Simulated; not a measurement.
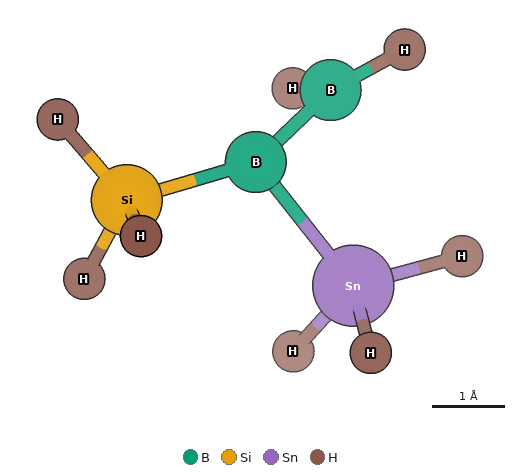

**Figure 1.** The starting structure (ball-and-stick view, seen at a tilt). Sticks mark near contacts.

**Molecular dynamics, with input and output: SnB2SiH8 (part 1 of 4)**

System: SnB2SiH8.
Method: RKS r2SCAN-D4/def2-SVP.

It belongs to a series of runs on one base structure; here: dynamics from the highest image of the converged band.

## The program's output
```
Engine: dft, x86_64-unknown-linux-gnu
Functional definition: r2SCAN
  parameter k0 = 0.174
  parameter k1 = 0.065
  parameter a1 = 4.9479
  exchange = r2scan_x(k0 = k0, k1 = k1, a1 = a1)
  correlation = r2scan_c
1259 factors; their error is unknown
mean field evaluation 1: about -15182.8582 eV, gradient 3.0e1 eV
mean field evaluation 2: about -15180.1177 eV, gradient 3.9e1 eV
mean field evaluation 4: about -15186.2431 eV, gradient 1.5e0 eV
mean field evaluation 8: about -15186.2580 eV, gradient 3.7e-2 eV
mean field evaluation 16: about -15186.2078 eV, gradient 3.4e-5 eV
mean field -15186.20777666 eV, -558.0828422110 hartree, gradient 4.4e-6 eV, S^2 0.000000; 0 other end points of the search recorded, 0 dependent functions left out
the calculation of the forces begins
reference -15186.20779037 eV, -558.0828427147 hartree; 27, 27 occupied and 85, 85 virtual orbitals, 1259 factors
md step     0: t =     0.00 fs  T =   300.0 K  F+E_penalty+E_count = -15186.27500048 eV  E_kin = 0.387780 eV  conserved = -15185.88722048 eV  (28 SCF iters)
these checks for a lower state are left out or cut short: starts, cluster_reference, orbital_swaps, neighbouring_geometries, increment
1259 factors; their error is unknown
mean field -15186.20374582 eV, -558.0826940803 hartree, gradient 1.0e-5 eV, S^2 0.000000; 0 other end points of the search recorded, 0 dependent functions left out
the calculation of the forces begins
reference -15186.20375954 eV, -558.0826945843 hartree; 27, 27 occupied and 85, 85 virtual orbitals, 1259 factors
md step     1: t =     0.50 fs  T =   296.9 K  F+E_penalty+E_count = -15186.27098092 eV  E_kin = 0.383792 eV  conserved = -15185.88718914 eV  (29 SCF iters)
[... from here on the SCF iterations and repeated set-up lines of each step are left out, up to the last step ...]
md step     2: t =     1.00 fs  T =   288.0 K  F+E_penalty+E_count = -15186.25940748 eV  E_kin = 0.372302 eV  conserved = -15185.88710550 eV  (30 SCF iters)
md step     3: t =     1.50 fs  T =   274.4 K  F+E_penalty+E_count = -15186.24161565 eV  E_kin = 0.354632 eV  conserved = -15185.88698321 eV  (31 SCF iters)
md step     4: t =     2.00 fs  T =   257.4 K  F+E_penalty+E_count = -15186.21955726 eV  E_kin = 0.332715 eV  conserved = -15185.88684178 eV  (31 SCF iters)
md step     5: t =     2.50 fs  T =   238.9 K  F+E_penalty+E_count = -15186.19549975 eV  E_kin = 0.308800 eV  conserved = -15185.88669969 eV  (30 SCF iters)
md step     6: t =     3.00 fs  T =   220.6 K  F+E_penalty+E_count = -15186.17171632 eV  E_kin = 0.285141 eV  conserved = -15185.88657581 eV  (30 SCF iters)
md step     7: t =     3.50 fs  T =   204.0 K  F+E_penalty+E_count = -15186.15019023 eV  E_kin = 0.263705 eV  conserved = -15185.88648509 eV  (29 SCF iters)
md step     8: t =     4.00 fs  T =   190.3 K  F+E_penalty+E_count = -15186.13237298 eV  E_kin = 0.245935 eV  conserved = -15185.88643793 eV  (30 SCF iters)
md step     9: t =     4.50 fs  T =   179.9 K  F+E_penalty+E_count = -15186.11901793 eV  E_kin = 0.232579 eV  conserved = -15185.88643889 eV  (30 SCF iters)
md step    10: t =     5.00 fs  T =   173.0 K  F+E_penalty+E_count = -15186.11011027 eV  E_kin = 0.223625 eV  conserved = -15185.88648565 eV  (30 SCF iters)
md step    11: t =     5.50 fs  T =   168.9 K  F+E_penalty+E_count = -15186.10490583 eV  E_kin = 0.218337 eV  conserved = -15185.88656928 eV  (30 SCF iters)
md step    12: t =     6.00 fs  T =   166.6 K  F+E_penalty+E_count = -15186.10207825 eV  E_kin = 0.215404 eV  conserved = -15185.88667474 eV  (30 SCF iters)
md step    13: t =     6.50 fs  T =   164.9 K  F+E_penalty+E_count = -15186.09996336 eV  E_kin = 0.213181 eV  conserved = -15185.88678237 eV  (31 SCF iters)
md step    14: t =     7.00 fs  T =   162.5 K  F+E_penalty+E_count = -15186.09687510 eV  E_kin = 0.210005 eV  conserved = -15185.88687016 eV  (30 SCF iters)
md step    15: t =     7.50 fs  T =   158.2 K  F+E_penalty+E_count = -15186.09145271 eV  E_kin = 0.204536 eV  conserved = -15185.88691659 eV  (30 SCF iters)
md step    16: t =     8.00 fs  T =   151.7 K  F+E_penalty+E_count = -15186.08298820 eV  E_kin = 0.196080 eV  conserved = -15185.88690830 eV  (30 SCF iters)
md step    17: t =     8.50 fs  T =   143.0 K  F+E_penalty+E_count = -15186.07165195 eV  E_kin = 0.184812 eV  conserved = -15185.88683945 eV  (30 SCF iters)
md step    18: t =     9.00 fs  T =   132.9 K  F+E_penalty+E_count = -15186.05856154 eV  E_kin = 0.171842 eV  conserved = -15185.88671918 eV  (28 SCF iters)
md step    19: t =     9.50 fs  T =   123.1 K  F+E_penalty+E_count = -15186.04562784 eV  E_kin = 0.159056 eV  conserved = -15185.88657136 eV  (30 SCF iters)
md step    20: t =    10.00 fs  T =   115.1 K  F+E_penalty+E_count = -15186.03517901 eV  E_kin = 0.148749 eV  conserved = -15185.88642958 eV  (31 SCF iters)
md step    21: t =    10.50 fs  T =   110.7 K  F+E_penalty+E_count = -15186.02943178 eV  E_kin = 0.143102 eV  conserved = -15185.88632981 eV  (31 SCF iters)
md step    22: t =    11.00 fs  T =   111.1 K  F+E_penalty+E_count = -15186.02994347 eV  E_kin = 0.143646 eV  conserved = -15185.88629730 eV  (30 SCF iters)
md step    23: t =    11.50 fs  T =   116.7 K  F+E_penalty+E_count = -15186.03722093 eV  E_kin = 0.150882 eV  conserved = -15185.88633902 eV  (30 SCF iters)
md step    24: t =    12.00 fs  T =   127.0 K  F+E_penalty+E_count = -15186.05061030 eV  E_kin = 0.164168 eV  conserved = -15185.88644236 eV  (31 SCF iters)
md step    25: t =    12.50 fs  T =   140.7 K  F+E_penalty+E_count = -15186.06849153 eV  E_kin = 0.181911 eV  conserved = -15185.88658010 eV  (31 SCF iters)
md step    26: t =    13.00 fs  T =   156.3 K  F+E_penalty+E_count = -15186.08869327 eV  E_kin = 0.201972 eV  conserved = -15185.88672105 eV  (31 SCF iters)
md step    27: t =    13.50 fs  T =   171.9 K  F+E_penalty+E_count = -15186.10897510 eV  E_kin = 0.222136 eV  conserved = -15185.88683943 eV  (31 SCF iters)
md step    28: t =    14.00 fs  T =   186.1 K  F+E_penalty+E_count = -15186.12743387 eV  E_kin = 0.240514 eV  conserved = -15185.88692004 eV  (31 SCF iters)
md step    29: t =    14.50 fs  T =   197.9 K  F+E_penalty+E_count = -15186.14275124 eV  E_kin = 0.255793 eV  conserved = -15185.88695873 eV  (31 SCF iters)
md step    30: t =    15.00 fs  T =   206.8 K  F+E_penalty+E_count = -15186.15426988 eV  E_kin = 0.267310 eV  conserved = -15185.88696022 eV  (31 SCF iters)
md step    31: t =    15.50 fs  T =   212.7 K  F+E_penalty+E_count = -15186.16192993 eV  E_kin = 0.274995 eV  conserved = -15185.88693474 eV  (31 SCF iters)
md step    32: t =    16.00 fs  T =   216.0 K  F+E_penalty+E_count = -15186.16612126 eV  E_kin = 0.279229 eV  conserved = -15185.88689213 eV  (31 SCF iters)
md step    33: t =    16.50 fs  T =   217.1 K  F+E_penalty+E_count = -15186.16751646 eV  E_kin = 0.280674 eV  conserved = -15185.88684281 eV  (30 SCF iters)
md step    34: t =    17.00 fs  T =   216.7 K  F+E_penalty+E_count = -15186.16690868 eV  E_kin = 0.280114 eV  conserved = -15185.88679451 eV  (30 SCF iters)
md step    35: t =    17.50 fs  T =   215.3 K  F+E_penalty+E_count = -15186.16508403 eV  E_kin = 0.278332 eV  conserved = -15185.88675248 eV  (29 SCF iters)
md step    36: t =    18.00 fs  T =   213.5 K  F+E_penalty+E_count = -15186.16273338 eV  E_kin = 0.276013 eV  conserved = -15185.88672005 eV  (29 SCF iters)
md step    37: t =    18.50 fs  T =   211.7 K  F+E_penalty+E_count = -15186.16039855 eV  E_kin = 0.273701 eV  conserved = -15185.88669743 eV  (27 SCF iters)
md step    38: t =    19.00 fs  T =   210.2 K  F+E_penalty+E_count = -15186.15845166 eV  E_kin = 0.271766 eV  conserved = -15185.88668516 eV  (30 SCF iters)
md step    39: t =    19.50 fs  T =   209.2 K  F+E_penalty+E_count = -15186.15708970 eV  E_kin = 0.270406 eV  conserved = -15185.88668327 eV  (30 SCF iters)
md step    40: t =    20.00 fs  T =   208.6 K  F+E_penalty+E_count = -15186.15634021 eV  E_kin = 0.269650 eV  conserved = -15185.88669019 eV  (30 SCF iters)
md step    41: t =    20.50 fs  T =   208.4 K  F+E_penalty+E_count = -15186.15607699 eV  E_kin = 0.269372 eV  conserved = -15185.88670500 eV  (30 SCF iters)
md step    42: t =    21.00 fs  T =   208.4 K  F+E_penalty+E_count = -15186.15604029 eV  E_kin = 0.269314 eV  conserved = -15185.88672644 eV  (30 SCF iters)
md step    43: t =    21.50 fs  T =   208.2 K  F+E_penalty+E_count = -15186.15586883 eV  E_kin = 0.269118 eV  conserved = -15185.88675104 eV  (30 SCF iters)
md step    44: t =    22.00 fs  T =   207.6 K  F+E_penalty+E_count = -15186.15515527 eV  E_kin = 0.268381 eV  conserved = -15185.88677401 eV  (29 SCF iters)
md step    45: t =    22.50 fs  T =   206.4 K  F+E_penalty+E_count = -15186.15352517 eV  E_kin = 0.266737 eV  conserved = -15185.88678826 eV  (30 SCF iters)
md step    46: t =    23.00 fs  T =   204.2 K  F+E_penalty+E_count = -15186.15074106 eV  E_kin = 0.263953 eV  conserved = -15185.88678758 eV  (29 SCF iters)
md step    47: t =    23.50 fs  T =   201.2 K  F+E_penalty+E_count = -15186.14680672 eV  E_kin = 0.260039 eV  conserved = -15185.88676748 eV  (29 SCF iters)
md step    48: t =    24.00 fs  T =   197.5 K  F+E_penalty+E_count = -15186.14204204 eV  E_kin = 0.255315 eV  conserved = -15185.88672658 eV  (30 SCF iters)
md step    49: t =    24.50 fs  T =   193.7 K  F+E_penalty+E_count = -15186.13709532 eV  E_kin = 0.250425 eV  conserved = -15185.88666987 eV  (30 SCF iters)
md step    50: t =    25.00 fs  T =   190.5 K  F+E_penalty+E_count = -15186.13286728 eV  E_kin = 0.246260 eV  conserved = -15185.88660729 eV  (30 SCF iters)
md step    51: t =    25.50 fs  T =   188.6 K  F+E_penalty+E_count = -15186.13035782 eV  E_kin = 0.243807 eV  conserved = -15185.88655131 eV  (30 SCF iters)
md step    52: t =    26.00 fs  T =   188.7 K  F+E_penalty+E_count = -15186.13047339 eV  E_kin = 0.243960 eV  conserved = -15185.88651302 eV  (30 SCF iters)
md step    53: t =    26.50 fs  T =   191.4 K  F+E_penalty+E_count = -15186.13385345 eV  E_kin = 0.247355 eV  conserved = -15185.88649873 eV  (30 SCF iters)
md step    54: t =    27.00 fs  T =   196.7 K  F+E_penalty+E_count = -15186.14076777 eV  E_kin = 0.254259 eV  conserved = -15185.88650844 eV  (30 SCF iters)
md step    55: t =    27.50 fs  T =   204.7 K  F+E_penalty+E_count = -15186.15110704 eV  E_kin = 0.264570 eV  conserved = -15185.88653708 eV  (30 SCF iters)
md step    56: t =    28.00 fs  T =   215.0 K  F+E_penalty+E_count = -15186.16445299 eV  E_kin = 0.277876 eV  conserved = -15185.88657666 eV  (28 SCF iters)
md step    57: t =    28.50 fs  T =   227.1 K  F+E_penalty+E_count = -15186.18019585 eV  E_kin = 0.293576 eV  conserved = -15185.88661940 eV  (30 SCF iters)
md step    58: t =    29.00 fs  T =   240.6 K  F+E_penalty+E_count = -15186.19765532 eV  E_kin = 0.310996 eV  conserved = -15185.88665937 eV  (30 SCF iters)
md step    59: t =    29.50 fs  T =   254.9 K  F+E_penalty+E_count = -15186.21617580 eV  E_kin = 0.329483 eV  conserved = -15185.88669313 eV  (30 SCF iters)
md step    60: t =    30.00 fs  T =   269.6 K  F+E_penalty+E_count = -15186.23518800 eV  E_kin = 0.348469 eV  conserved = -15185.88671887 eV  (30 SCF iters)
md step    61: t =    30.50 fs  T =   284.3 K  F+E_penalty+E_count = -15186.25423910 eV  E_kin = 0.367502 eV  conserved = -15185.88673719 eV  (30 SCF iters)
md step    62: t =    31.00 fs  T =   298.8 K  F+E_penalty+E_count = -15186.27299072 eV  E_kin = 0.386241 eV  conserved = -15185.88675005 eV  (30 SCF iters)
md step    63: t =    31.50 fs  T =   312.9 K  F+E_penalty+E_count = -15186.29119559 eV  E_kin = 0.404436 eV  conserved = -15185.88675975 eV  (30 SCF iters)
md step    64: t =    32.00 fs  T =   326.4 K  F+E_penalty+E_count = -15186.30866367 eV  E_kin = 0.421894 eV  conserved = -15185.88676948 eV  (30 SCF iters)
md step    65: t =    32.50 fs  T =   339.2 K  F+E_penalty+E_count = -15186.32521946 eV  E_kin = 0.438439 eV  conserved = -15185.88678091 eV  (30 SCF iters)
md step    66: t =    33.00 fs  T =   351.1 K  F+E_penalty+E_count = -15186.34066517 eV  E_kin = 0.453867 eV  conserved = -15185.88679793 eV  (30 SCF iters)
md step    67: t =    33.50 fs  T =   362.0 K  F+E_penalty+E_count = -15186.35473895 eV  E_kin = 0.467919 eV  conserved = -15185.88682009 eV  (29 SCF iters)
md step    68: t =    34.00 fs  T =   371.5 K  F+E_penalty+E_count = -15186.36709811 eV  E_kin = 0.480249 eV  conserved = -15185.88684864 eV  (29 SCF iters)
md step    69: t =    34.50 fs  T =   379.4 K  F+E_penalty+E_count = -15186.37731056 eV  E_kin = 0.490428 eV  conserved = -15185.88688265 eV  (30 SCF iters)
md step    70: t =    35.00 fs  T =   385.2 K  F+E_penalty+E_count = -15186.38487148 eV  E_kin = 0.497952 eV  conserved = -15185.88691916 eV  (30 SCF iters)
md step    71: t =    35.50 fs  T =   388.6 K  F+E_penalty+E_count = -15186.38924347 eV  E_kin = 0.502289 eV  conserved = -15185.88695468 eV  (30 SCF iters)
md step    72: t =    36.00 fs  T =   389.1 K  F+E_penalty+E_count = -15186.38991486 eV  E_kin = 0.502930 eV  conserved = -15185.88698512 eV  (30 SCF iters)
md step    73: t =    36.50 fs  T =   386.4 K  F+E_penalty+E_count = -15186.38646816 eV  E_kin = 0.499463 eV  conserved = -15185.88700552 eV  (30 SCF iters)
md step    74: t =    37.00 fs  T =   380.3 K  F+E_penalty+E_count = -15186.37864961 eV  E_kin = 0.491637 eV  conserved = -15185.88701226 eV  (30 SCF iters)
md step    75: t =    37.50 fs  T =   370.9 K  F+E_penalty+E_count = -15186.36642369 eV  E_kin = 0.479421 eV  conserved = -15185.88700292 eV  (29 SCF iters)
md step    76: t =    38.00 fs  T =   358.2 K  F+E_penalty+E_count = -15186.35000803 eV  E_kin = 0.463032 eV  conserved = -15185.88697614 eV  (30 SCF iters)
md step    77: t =    38.50 fs  T =   342.7 K  F+E_penalty+E_count = -15186.32988598 eV  E_kin = 0.442952 eV  conserved = -15185.88693362 eV  (30 SCF iters)
md step    78: t =    39.00 fs  T =   324.9 K  F+E_penalty+E_count = -15186.30678421 eV  E_kin = 0.419906 eV  conserved = -15185.88687791 eV  (30 SCF iters)
md step    79: t =    39.50 fs  T =   305.4 K  F+E_penalty+E_count = -15186.28161809 eV  E_kin = 0.394803 eV  conserved = -15185.88681556 eV  (30 SCF iters)
md step    80: t =    40.00 fs  T =   285.2 K  F+E_penalty+E_count = -15186.25539540 eV  E_kin = 0.368642 eV  conserved = -15185.88675388 eV  (30 SCF iters)
md step    81: t =    40.50 fs  T =   264.9 K  F+E_penalty+E_count = -15186.22909832 eV  E_kin = 0.342397 eV  conserved = -15185.88670089 eV  (30 SCF iters)
md step    82: t =    41.00 fs  T =   245.2 K  F+E_penalty+E_count = -15186.20355742 eV  E_kin = 0.316894 eV  conserved = -15185.88666365 eV  (30 SCF iters)
md step    83: t =    41.50 fs  T =   226.4 K  F+E_penalty+E_count = -15186.17934488 eV  E_kin = 0.292699 eV  conserved = -15185.88664607 eV  (30 SCF iters)
md step    84: t =    42.00 fs  T =   208.9 K  F+E_penalty+E_count = -15186.15671643 eV  E_kin = 0.270069 eV  conserved = -15185.88664790 eV  (31 SCF iters)
md step    85: t =    42.50 fs  T =   192.6 K  F+E_penalty+E_count = -15186.13561950 eV  E_kin = 0.248955 eV  conserved = -15185.88666433 eV  (30 SCF iters)
md step    86: t =    43.00 fs  T =   177.2 K  F+E_penalty+E_count = -15186.11577136 eV  E_kin = 0.229084 eV  conserved = -15185.88668715 eV  (30 SCF iters)
md step    87: t =    43.50 fs  T =   162.5 K  F+E_penalty+E_count = -15186.09679067 eV  E_kin = 0.210084 eV  conserved = -15185.88670617 eV  (30 SCF iters)
md step    88: t =    44.00 fs  T =   148.3 K  F+E_penalty+E_count = -15186.07835411 eV  E_kin = 0.191641 eV  conserved = -15185.88671264 eV  (31 SCF iters)
md step    89: t =    44.50 fs  T =   134.3 K  F+E_penalty+E_count = -15186.06033781 eV  E_kin = 0.173638 eV  conserved = -15185.88670028 eV  (31 SCF iters)
md step    90: t =    45.00 fs  T =   120.9 K  F+E_penalty+E_count = -15186.04291510 eV  E_kin = 0.156248 eV  conserved = -15185.88666734 eV  (30 SCF iters)
md step    91: t =    45.50 fs  T =   108.3 K  F+E_penalty+E_count = -15186.02658709 eV  E_kin = 0.139971 eV  conserved = -15185.88661622 eV  (31 SCF iters)
md step    92: t =    46.00 fs  T =    97.2 K  F+E_penalty+E_count = -15186.01214426 eV  E_kin = 0.125591 eV  conserved = -15185.88655348 eV  (31 SCF iters)
md step    93: t =    46.50 fs  T =    88.3 K  F+E_penalty+E_count = -15186.00056718 eV  E_kin = 0.114079 eV  conserved = -15185.88648769 eV  (31 SCF iters)
md step    94: t =    47.00 fs  T =    82.4 K  F+E_penalty+E_count = -15185.99288943 eV  E_kin = 0.106461 eV  conserved = -15185.88642849 eV  (31 SCF iters)
md step    95: t =    47.50 fs  T =    80.2 K  F+E_penalty+E_count = -15185.99004534 eV  E_kin = 0.103660 eV  conserved = -15185.88638563 eV  (28 SCF iters)
md step    96: t =    48.00 fs  T =    82.3 K  F+E_penalty+E_count = -15185.99272494 eV  E_kin = 0.106361 eV  conserved = -15185.88636427 eV  (24 SCF iters)
md step    97: t =    48.50 fs  T =    88.9 K  F+E_penalty+E_count = -15186.00127002 eV  E_kin = 0.114901 eV  conserved = -15185.88636928 eV  (31 SCF iters)
md step    98: t =    49.00 fs  T =   100.0 K  F+E_penalty+E_count = -15186.01560885 eV  E_kin = 0.129208 eV  conserved = -15185.88640094 eV  (31 SCF iters)
md step    99: t =    49.50 fs  T =   115.1 K  F+E_penalty+E_count = -15186.03525032 eV  E_kin = 0.148794 eV  conserved = -15185.88645656 eV  (31 SCF iters)
md step   100: t =    50.00 fs  T =   133.7 K  F+E_penalty+E_count = -15186.05932814 eV  E_kin = 0.172797 eV  conserved = -15185.88653076 eV  (30 SCF iters)
md step   101: t =    50.50 fs  T =   154.8 K  F+E_penalty+E_count = -15186.08668756 eV  E_kin = 0.200071 eV  conserved = -15185.88661642 eV  (31 SCF iters)
md step   102: t =    51.00 fs  T =   177.4 K  F+E_penalty+E_count = -15186.11600088 eV  E_kin = 0.229296 eV  conserved = -15185.88670508 eV  (31 SCF iters)
md step   103: t =    51.50 fs  T =   200.5 K  F+E_penalty+E_count = -15186.14589875 eV  E_kin = 0.259110 eV  conserved = -15185.88678825 eV  (31 SCF iters)
md step   104: t =    52.00 fs  T =   223.0 K  F+E_penalty+E_count = -15186.17510229 eV  E_kin = 0.288244 eV  conserved = -15185.88685868 eV  (30 SCF iters)
md step   105: t =    52.50 fs  T =   244.2 K  F+E_penalty+E_count = -15186.20254049 eV  E_kin = 0.315630 eV  conserved = -15185.88691016 eV  (29 SCF iters)
md step   106: t =    53.00 fs  T =   263.4 K  F+E_penalty+E_count = -15186.22744199 eV  E_kin = 0.340503 eV  conserved = -15185.88693933 eV  (30 SCF iters)
md step   107: t =    53.50 fs  T =   280.4 K  F+E_penalty+E_count = -15186.24938374 eV  E_kin = 0.362439 eV  conserved = -15185.88694502 eV  (30 SCF iters)
md step   108: t =    54.00 fs  T =   295.0 K  F+E_penalty+E_count = -15186.26829429 eV  E_kin = 0.381362 eV  conserved = -15185.88693209 eV  (30 SCF iters)
md step   109: t =    54.50 fs  T =   307.5 K  F+E_penalty+E_count = -15186.28439515 eV  E_kin = 0.397489 eV  conserved = -15185.88690589 eV  (30 SCF iters)
md step   110: t =    55.00 fs  T =   318.1 K  F+E_penalty+E_count = -15186.29810374 eV  E_kin = 0.411229 eV  conserved = -15185.88687477 eV  (30 SCF iters)
md step   111: t =    55.50 fs  T =   327.3 K  F+E_penalty+E_count = -15186.30990101 eV  E_kin = 0.423053 eV  conserved = -15185.88684768 eV  (30 SCF iters)
md step   112: t =    56.00 fs  T =   335.3 K  F+E_penalty+E_count = -15186.32019130 eV  E_kin = 0.433359 eV  conserved = -15185.88683239 eV  (30 SCF iters)
md step   113: t =    56.50 fs  T =   342.2 K  F+E_penalty+E_count = -15186.32918093 eV  E_kin = 0.442347 eV  conserved = -15185.88683409 eV  (29 SCF iters)
md step   114: t =    57.00 fs  T =   348.1 K  F+E_penalty+E_count = -15186.33680036 eV  E_kin = 0.449946 eV  conserved = -15185.88685401 eV  (28 SCF iters)
md step   115: t =    57.50 fs  T =   352.6 K  F+E_penalty+E_count = -15186.34268749 eV  E_kin = 0.455798 eV  conserved = -15185.88688913 eV  (30 SCF iters)
md step   116: t =    58.00 fs  T =   355.3 K  F+E_penalty+E_count = -15186.34623753 eV  E_kin = 0.459304 eV  conserved = -15185.88693327 eV  (30 SCF iters)
md step   117: t =    58.50 fs  T =   355.7 K  F+E_penalty+E_count = -15186.34670599 eV  E_kin = 0.459729 eV  conserved = -15185.88697711 eV  (30 SCF iters)
md step   118: t =    59.00 fs  T =   353.0 K  F+E_penalty+E_count = -15186.34334865 eV  E_kin = 0.456337 eV  conserved = -15185.88701188 eV  (30 SCF iters)
md step   119: t =    59.50 fs  T =   347.0 K  F+E_penalty+E_count = -15186.33556525 eV  E_kin = 0.448536 eV  conserved = -15185.88702972 eV  (30 SCF iters)
md step   120: t =    60.00 fs  T =   337.3 K  F+E_penalty+E_count = -15186.32302502 eV  E_kin = 0.436000 eV  conserved = -15185.88702545 eV  (30 SCF iters)
md step   121: t =    60.50 fs  T =   324.0 K  F+E_penalty+E_count = -15186.30575143 eV  E_kin = 0.418754 eV  conserved = -15185.88699714 eV  (30 SCF iters)
md step   122: t =    61.00 fs  T =   307.3 K  F+E_penalty+E_count = -15186.28415596 eV  E_kin = 0.397210 eV  conserved = -15185.88694600 eV  (30 SCF iters)
md step   123: t =    61.50 fs  T =   287.9 K  F+E_penalty+E_count = -15186.25902391 eV  E_kin = 0.372148 eV  conserved = -15185.88687551 eV  (30 SCF iters)
md step   124: t =    62.00 fs  T =   266.6 K  F+E_penalty+E_count = -15186.23146006 eV  E_kin = 0.344669 eV  conserved = -15185.88679086 eV  (29 SCF iters)
md step   125: t =    62.50 fs  T =   244.6 K  F+E_penalty+E_count = -15186.20280555 eV  E_kin = 0.316106 eV  conserved = -15185.88669931 eV  (30 SCF iters)
md step   126: t =    63.00 fs  T =   222.7 K  F+E_penalty+E_count = -15186.17453058 eV  E_kin = 0.287924 eV  conserved = -15185.88660629 eV  (30 SCF iters)
md step   127: t =    63.50 fs  T =   202.4 K  F+E_penalty+E_count = -15186.14812322 eV  E_kin = 0.261603 eV  conserved = -15185.88651984 eV  (30 SCF iters)
```

The r2SCAN-D4/def2-SVP dynamics run behind this (12 atoms in its input) took 8 min of wall time on 2 threads of Intel Xeon Platinum 8259CL (Skylake/Cascade Lake), with a peak memory of 0.19 GiB. The command was `dft run input.yaml --threads 2 --pin off --max-ram 3072MiB --backend cpu --events-out ev --progress --plain --runs-dir out`. The host was shared, and the program was a development build.
